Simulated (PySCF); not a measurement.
# Run report: Es⁺, atomic calculation

Es⁺, configuration 1s2 2s2 2p6 3s2 3p6 3d10 4s2 4p6 4d10 4f14 5s2 5p6 5d10 5f10 6s2 6p6 6d1 7s1, multiplicity 7. Computed at this level: unrestricted M06-2X, cc-pVDZ-X2C, spin-free X2C-1e, Gaussian nucleus (PySCF).

**Input file**
```python
from pyscf import gto, scf, dft, mp, cc
import basis_set_exchange as bse
mol = gto.M(atom="Es 0 0 0", charge=1, spin=6, symmetry="D2h",
            basis=gto.basis.parse(bse.get_basis("cc-pVDZ-X2C", elements=["Es"], fmt="nwchem")),
            nucmod="G")
mf = dft.UKS(mol, xc="M062X").sfx2c1e()
mf.irrep_nelec = {'Ag': (13, 12), 'B1g': (4, 3), 'B2g': (3, 3), 'B3g': (3, 3), 'Au': (2, 1), 'B1u': (9, 7), 'B2u': (9, 9), 'B3u': (9, 8)}
mf.kernel()
```

The script is an equivalent of what the driver set up; the driver started from orbitals of its own, so the log can be shorter than this script's would be, and it computed the properties (radii, ⟨L²⟩, response) afterwards. It held the occupations shell by shell, which the script's counts by irreducible representation don't always enforce.

**The program's output (extracts)**
```
damping factor = 0
level_shift factor = 0
DIIS = <class 'pyscf.scf.diis.CDIIS'>
diis_start_cycle = 1
diis_space = 10
diis_damp = 0
SCF conv_tol = 1e-09
SCF conv_tol_grad = None
number electrons alpha = 52  beta = 46
XC functionals = M062X
    Y. Zhao and D. G. Truhlar.,  Theor. Chem. Acc. 120, 215 (2008)
    Y. Zhao and D. G. Truhlar.,  Theor. Chem. Acc. 120, 215 (2008)
cycle= 1 E= -33831.3372116948  delta_E= -0.0178  |g|= 0.0526  |ddm|= 0.583
cycle= 2 E= -33831.3375458329  delta_E= -0.000334  |g|= 0.0379  |ddm|= 0.167
cycle= 3 E= -33831.3377378619  delta_E= -0.000192  |g|= 0.0123  |ddm|= 0.0308
cycle= 4 E= -33831.3377764769  delta_E= -3.86e-05  |g|= 0.00207  |ddm|= 0.0241
cycle= 5 E= -33831.3377909773  delta_E= -1.45e-05  |g|= 0.00169  |ddm|= 0.00858
cycle= 6 E= -33831.3378235918  delta_E= -3.26e-05  |g|= 0.00132  |ddm|= 0.0169
cycle= 7 E= -33831.3378708534  delta_E= -4.73e-05  |g|= 0.000457  |ddm|= 0.0454
cycle= 8 E= -33831.3378722717  delta_E= -1.42e-06  |g|= 0.000213  |ddm|= 0.00506
cycle= 9 E= -33831.3378729241  delta_E= -6.52e-07  |g|= 2.44e-05  |ddm|= 0.00625
cycle= 10 E= -33831.3378729252  delta_E= -1.03e-09  |g|= 3.87e-06  |ddm|= 0.000209
cycle= 11 E= -33831.3378729252  delta_E= -2.91e-11  |g|= 6.28e-07  |ddm|= 1.62e-05
converged SCF energy = -33831.3378729252  <S^2> = 12.004339  2S+1 = 7.0012395
```

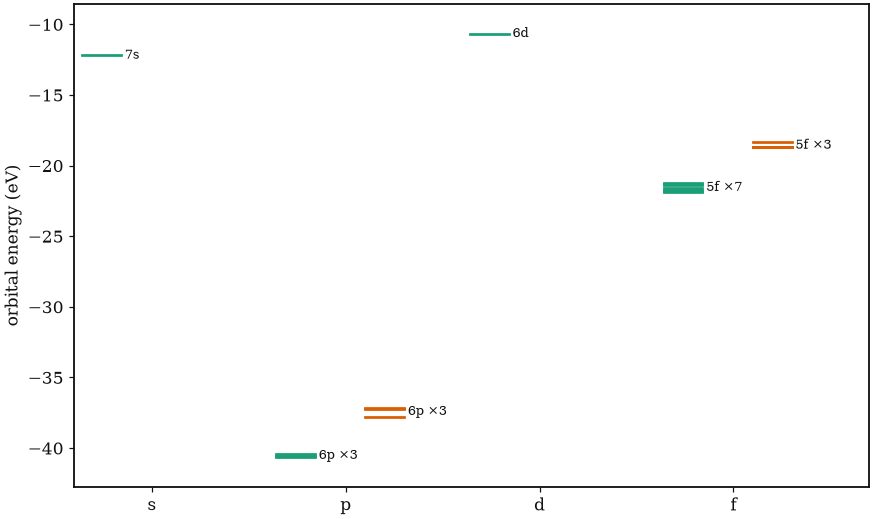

**Figure 1.** Orbital energies of the mean field, from the top down to −40.6 eV, by angular momentum, α spin at the left of each column and β at the right; ×n counts the orbitals under one label. The highest filled orbital is 6d α at −10.7 eV, the lowest empty one s β at −9.30 eV.

**Summary**

| quantity | value |
| --- | --- |
| outcome | converged |
| total energy | −33831.3379 hartree |
| ⟨S²⟩ | 12.004 |
| ⟨L²⟩ | 39.94 |
| SCF iterations | 11 |
| hardware | 1 CPU thread, shared host |
| CPU time | 22 s (integrals apart) |

**Notes**

This is not the ground configuration of the species. ⟨L²⟩ departs from that of the intended term, so the determinant mixes terms.
